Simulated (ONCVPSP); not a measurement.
# Re, ONCV: a sweep of the dvloc0, part 3 of 3

One potential is built and tested. Then the dvloc0 is changed, to learn what it costs or gains.

ONCVPSP 4.0.1; first potential BLYP, scalar-relativistic. Step numbers count through all parts.

## 7. Changed: dvloc0 (Ha) = 2.5

File Re.dat:

```
# ATOM AND REFERENCE CONFIGURATION
# atsym  z   nc   nv     iexc    psfile
  Re 75.00   10    4  -106131      upf
#
#   n    l    f
    1    0    2.00
    2    0    2.00
    2    1    6.00
    3    0    2.00
    3    1    6.00
    3    2   10.00
    4    0    2.00
    4    1    6.00
    4    2   10.00
    4    3   14.00
    5    0    2.00
    5    1    6.00
    5    2    5.50
    6    0    1.50
#
# PSEUDOPOTENTIAL AND OPTIMIZATION
# lmax
    2
#
#   l,   rc,      ep,       ncon, nbas, qcut
    0    1.95    0.00    3    6    6.10
    1    1.70    0.00    3    6    9.90
    2    2.65    0.00    4    7    5.30
#
# LOCAL POTENTIAL
# lloc, lpopt,  rc(5),   dvloc0
    4    5    1.10    2.50
#
# VANDERBILT-KLEINMAN-BYLANDER PROJECTORs
# l, nproj, debl
    0    3    2.70
    1    1    2.70
    2    3    1.30
#
# MODEL CORE CHARGE
# icmod, fcfact, rcfact
    0    0.00    0.00
#
# LOG DERIVATIVE ANALYSIS
# epsh1, epsh2, depsh
   -5.00    5.00    0.04
#
# OUTPUT GRID
# rlmax, drl
    6.00    0.01
#
# TEST CONFIGURATIONS
# ncnf
    4
# nvcnf
#   n    l    f
    4
    5    0    2.00
    5    1    6.00
    5    2    5.00
    6    0    2.00
#
    4
    5    0    2.00
    5    1    6.00
    5    2    5.00
    6    0    1.00
#
    4
    5    0    2.00
    5    1    6.00
    5    2    5.00
    6    0    0.00
#
    4
    5    0    2.00
    5    1    6.00
    5    2    5.00
    6    0    1.50
#
```

Run with:

```console
$ oncvpsp.x < Re.dat > Re.out
```

What the program wrote to Re.out (without the consistency checks and plot data):

```text
ONCVPSP  (Optimized Norm-Conservinng Vanderbilt PSeudopotential)
scalar-relativistic version 4.0.1

[... all-electron levels as in step 2 ...]

Begin loop to  construct optimized pseudo wave functions
and semi-local pseudopoentials for all angular momenta

   Wellstate for l =  0  n =  8
     eigenvalue =   2.4967
     asymptotic potential =   2.9967
     half-point radius =  3.9701

Calculating optimized projector #   1

 for l=   0

    Fraction of norm inside rc  0.985640
    Optimizing pswf for qcut=   6.10 a_B^-1,  ecut=  18.61 Ha
    Residual kinetic energy error=  2.94D-06 Ha

    Energy error per electron        Cutoff
         Ha          eV             Ha
         0.01000     0.27211        5.16
         0.00100     0.02721        9.14
         0.00010     0.00272       13.97
         0.00001     0.00027       16.78

Calculating optimized projector #   2

 for l=   0

    Fraction of norm inside rc  0.119821
    Optimizing pswf for qcut=   6.10 a_B^-1,  ecut=  18.61 Ha
    Residual kinetic energy error=  6.40D-06 Ha

    Energy error per electron        Cutoff
         Ha          eV             Ha
         0.01000     0.27211        4.41
         0.00100     0.02721       10.94
         0.00010     0.00272       15.15
         0.00001     0.00027       18.05

Calculating optimized projector #   3

 for l=   0

    Fraction of norm inside rc  0.118961
    Optimizing pswf for qcut=   6.10 a_B^-1,  ecut=  18.61 Ha
    Residual kinetic energy error=  1.10D-04 Ha

    Energy error per electron        Cutoff
         Ha          eV             Ha
         0.01000     0.27211        9.10
         0.00100     0.02721       15.24
         0.00010     0.00272       19.30
         0.00001     0.00027       37.26

Calculating optimized projector #   1

 for l=   1

    Fraction of norm inside rc  0.880284
    Optimizing pswf for qcut=   9.90 a_B^-1,  ecut=  48.99 Ha
    Residual kinetic energy error=  8.47D-08 Ha

    Energy error per electron        Cutoff
         Ha          eV             Ha
         0.01000     0.27211       16.82
         0.00100     0.02721       25.27
         0.00010     0.00272       30.90
         0.00001     0.00027       35.07

   Wellstate for l =  2  n =  7
     eigenvalue =   1.1337
     asymptotic potential =   1.6337
     half-point radius =  5.4513

   Wellstate for l =  2  n =  8
     eigenvalue =   2.4337
     asymptotic potential =   2.9337
     half-point radius =  5.0013

Calculating optimized projector #   1

 for l=   2

    Fraction of norm inside rc  0.809017
    Optimizing pswf for qcut=   5.30 a_B^-1,  ecut=  14.06 Ha
    Residual kinetic energy error=  1.32D-05 Ha

    Energy error per electron        Cutoff
         Ha          eV             Ha
         0.01000     0.27211        8.79
         0.00100     0.02721       10.94
         0.00010     0.00272       12.73
         0.00001     0.00027       14.99

Calculating optimized projector #   2

 for l=   2

    Fraction of norm inside rc  0.175698
    Optimizing pswf for qcut=   5.30 a_B^-1,  ecut=  14.06 Ha
    Residual kinetic energy error=  6.72D-05 Ha

    Energy error per electron        Cutoff
         Ha          eV             Ha
         0.01000     0.27211        9.17
         0.00100     0.02721       11.65
         0.00010     0.00272       13.92
         0.00001     0.00027       25.19

Calculating optimized projector #   3

 for l=   2

    Fraction of norm inside rc  0.193717
    Optimizing pswf for qcut=   5.30 a_B^-1,  ecut=  14.06 Ha
    Residual kinetic energy error=  3.71D-04 Ha

    Energy error per electron        Cutoff
         Ha          eV             Ha
         0.01000     0.27211       10.72
         0.00100     0.02721       13.11
         0.00010     0.00272       15.99
         0.00001     0.00027       24.51

Construct Vanderbilt / Kleinmman-Bylander projectors

B matrix Hermiticity error, ll=   0
   1   2    4.0046E-04
   1   3    8.1356E-04
   2   3   -1.5497E-04

  Orthonormal projector coefficients  1.3487E+01  3.5317E+00  4.9779E-01

B matrix Hermiticity error, ll=   2
   1   2   -9.9898E-05
   1   3    1.7231E-04
   2   3    8.2166E-05

  Orthonormal projector coefficients  4.4036E+00 -9.3261E-01 -5.8831E-01

Pseudoatom total energy  -78.856139

Diagnostic tests using Vanderbilt-Kleinman-Bylander pseudopotentials
  1 or more projectors used as specified by nproj input data

   l    rcore       rmatch      e in        delta e   norm test  slope test

   0   1.9501148   2.0093245  -3.0876947   0.0000046   1.0002550   1.0002329
   0   1.9501148   2.0093245  -0.2032720   0.0000064   1.0000484   0.9999981
   0   1.9501148   2.0093245   2.4967280   0.0000257   1.0003214   1.0003214

   1   1.7096397   1.7615481  -1.6838195  -0.0000060   0.9999946   1.0000007

   2   2.6616759   2.7424902  -0.1662796  -0.0000008   1.0000687   1.0000720
   2   2.6616759   2.7424902   1.1337204   0.0000106   1.0001496   1.0001496
   2   2.6616759   2.7424902   2.4337204   0.0000068   1.0002123   1.0002123

 Testing for bound ghosts
   n   l    E NL Schr. Eq   E Basis Diag.   E Cutoff

   1   0       -3.087690       -3.087680     50.39
   2   0       -0.203266       -0.183342     50.39

   2   1       -1.683826       -1.683801     34.32

   3   2       -0.166280       -0.166023     48.71

 Testing for highly-localized positive-energy ghosts
       l    <radius>/rc     E Basis Diag.   E Cutoff

       0        0.488186        7.516779     50.39  WARNING - GHOST(+)

Test configuration 0

   n   l     f        eae           eps        diff
   1   0  2.0000-2633.96172661
   2   0  2.0000 -456.63850222
   2   1  6.0000 -398.46613044
   3   0  2.0000 -105.67562246
   3   1  6.0000  -88.52704914
   3   2 10.0000  -69.09696124
   4   0  2.0000  -22.00663611
   4   1  6.0000  -16.38274662
   4   2 10.0000   -9.33128515
   4   3 14.0000   -1.50531793
   5   0  2.0000   -3.08769473   -3.08769015    4.58D-06
   5   1  6.0000   -1.68381953   -1.68382556   -6.03D-06
   5   2  5.5000   -0.16627963   -0.16628040   -7.75D-07
   6   0  1.5000   -0.20327200   -0.20326564    6.36D-06

    Total energies and differences
      AE_ref= -1.66931762D+04  AE_tst= -1.66931762D+04  dif=  0.00D+00
      PS_ref= -7.88561385D+01  PS_tst= -7.88561385D+01  dif= -9.81D-13
      PSP excitation error=  9.81D-13

Test configuration 1

   n   l     f        eae           eps        diff
   1   0  2.0000-2634.00181450
   2   0  2.0000 -456.68049047
   2   1  6.0000 -398.50806431
   3   0  2.0000 -105.71710127
   3   1  6.0000  -88.56852602
   3   2 10.0000  -69.13861534
   4   0  2.0000  -22.04800740
   4   1  6.0000  -16.42416255
   4   2 10.0000   -9.37281475
   4   3 14.0000   -1.54675434
   5   0  2.0000   -3.12803799   -3.12622127    1.82D-03
   5   1  6.0000   -1.72150820   -1.72061195    8.96D-04
   5   2  5.0000   -0.19184997   -0.19139469    4.55D-04
   6   0  2.0000   -0.21465371   -0.21479322   -1.40D-04

    Total energies and differences
      AE_ref= -1.66931762D+04  AE_tst= -1.66931912D+04  dif= -1.49D-02
      PS_ref= -7.88561385D+01  PS_tst= -7.88712876D+01  dif= -1.51D-02
      PSP excitation error=  2.12D-04

Test configuration 2

   n   l     f        eae           eps        diff
   1   0  2.0000-2634.29056839
   2   0  2.0000 -456.96718912
   2   1  6.0000 -398.79482343
   3   0  2.0000 -106.00403342
   3   1  6.0000  -88.85546134
   3   2 10.0000  -69.42540728
   4   0  2.0000  -22.33508769
   4   1  6.0000  -16.71121494
   4   2 10.0000   -9.65976290
   4   3 14.0000   -1.83364437
   5   0  2.0000   -3.41507598   -3.41542517   -3.49D-04
   5   1  6.0000   -2.00915176   -2.00934213   -1.90D-04
   5   2  5.0000   -0.47145803   -0.47116625    2.92D-04
   6   0  1.0000   -0.46599011   -0.46605852   -6.84D-05

    Total energies and differences
      AE_ref= -1.66931762D+04  AE_tst= -1.66928534D+04  dif=  3.23D-01
      PS_ref= -7.88561385D+01  PS_tst= -7.85333272D+01  dif=  3.23D-01
      PSP excitation error= -8.87D-06

Test configuration 3

   n   l     f        eae           eps        diff
   1   0  2.0000-2634.62112412
   2   0  2.0000 -457.29498917
   2   1  6.0000 -399.12271668
   3   0  2.0000 -106.33178365
   3   1  6.0000  -89.18321741
   3   2 10.0000  -69.75302434
   4   0  2.0000  -22.66292100
   4   1  6.0000  -17.03901113
   4   2 10.0000   -9.98741561
   4   3 14.0000   -2.16106753
   5   0  2.0000   -3.74177021   -3.74535323   -3.58D-03
   5   1  6.0000   -2.33549271   -2.33742632   -1.93D-03
   5   2  5.0000   -0.78490453   -0.78488909    1.54D-05

    Total energies and differences
      AE_ref= -1.66931762D+04  AE_tst= -1.66922511D+04  dif=  9.25D-01
      PS_ref= -7.88561385D+01  PS_tst= -7.79307096D+01  dif=  9.25D-01
      PSP excitation error= -3.05D-04

Test configuration 4

   n   l     f        eae           eps        diff
   1   0  2.0000-2634.14041243
   2   0  2.0000 -456.81814647
   2   1  6.0000 -398.64574669
   3   0  2.0000 -105.85490398
   3   1  6.0000  -88.70633000
   3   2 10.0000  -69.27634781
   4   0  2.0000  -22.18589062
   4   1  6.0000  -16.56203297
   4   2 10.0000   -9.51063788
   4   3 14.0000   -1.68456753
   5   0  2.0000   -3.26602027   -3.26515890    8.61D-04
   5   1  6.0000   -1.85989452   -1.85946723    4.27D-04
   5   2  5.0000   -0.32685629   -0.32647176    3.85D-04
   6   0  1.5000   -0.33664060   -0.33673163   -9.10D-05

    Total energies and differences
      AE_ref= -1.66931762D+04  AE_tst= -1.66930537D+04  dif=  1.22D-01
      PS_ref= -7.88561385D+01  PS_tst= -7.87337429D+01  dif=  1.22D-01
      PSP excitation error=  1.02D-04
```

Run time: 5.1 s. Hardware: 1 thread, shared host.

Energies count from the reference configuration 5s2 5p6 5d5.5 6s1.5; the error is all-electron less pseudo.

| valence configuration | charge | ΔE all-electron (eV) | error AE − PS (meV) |
| --- | --- | --- | --- |
| 5s2 5p6 5d5 6s2 | 0 | -0.406 | +5.8 |
| 5s2 5p6 5d5 6s1 | +1 | 8.784 | -0.2 |
| 5s2 5p6 5d5 6s0 | +2 | 25.174 | -8.3 |
| 5s2 5p6 5d5 6s1.5 | +0.5 | 3.333 | +2.8 |

Compared with the first run, the loose cutoff stays at 25 Ha, the largest test error stays at -8.3 meV and there is no bound ghost.

## 8. Results

The summary covers parts 1 to 3.

Cutoffs, loose and tight: the cutoffs (Ha) at which the residual kinetic energy of the hardest occupied pseudo-wave falls to 1 and 0.1 mHa per electron; empty and scattering waves don't count. The number of plane waves in a given cell goes as the cutoff to the power 3/2; it is given for the loose cutoff, relative to the first potential. Test errors are all-electron less pseudo. The phase difference is the largest within 0.5 Ha of zero, over the channels with partial waves.

| dvloc0 (Ha) | outcome | cutoff, loose | cutoff, tight | plane waves, relative | bound ghosts | largest test error (meV) | phase difference near zero (rad) |
| --- | --- | --- | --- | --- | --- | --- | --- |
| -0.5 (first) | generated | 25 Ha | 31 Ha | 1.00 | none | -8.3 | 0.033 |
| 1 | generated | 25 Ha | 31 Ha | 1.00 | none | -8.3 | 0.029 |
| 2.5 | generated | 25 Ha | 31 Ha | 1.00 | none | -8.3 | 0.026 |

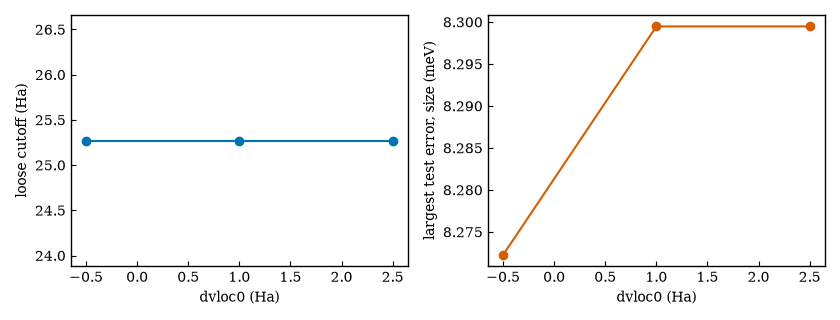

The series at a glance.

The loose cutoff is 25 Ha at -0.5, 25 Ha at 1 and 25 Ha at 2.5. The largest test error is 8.3 meV at -0.5, 8.3 meV at 1 and 8.3 meV at 2.5.

The first potential by itself. The worst unpolarised test, 5s2 5p6 5d5 6s0, is off by 8.3 meV on 25.2 eV; by total energies transferability rates as good. It counts as of middling hardness, with 25 Ha needed at the looser tolerance. At the looser tolerance the 5p wave is the slowest; 6s needs 11 Ha. It is free of bound ghosts as far as tested.
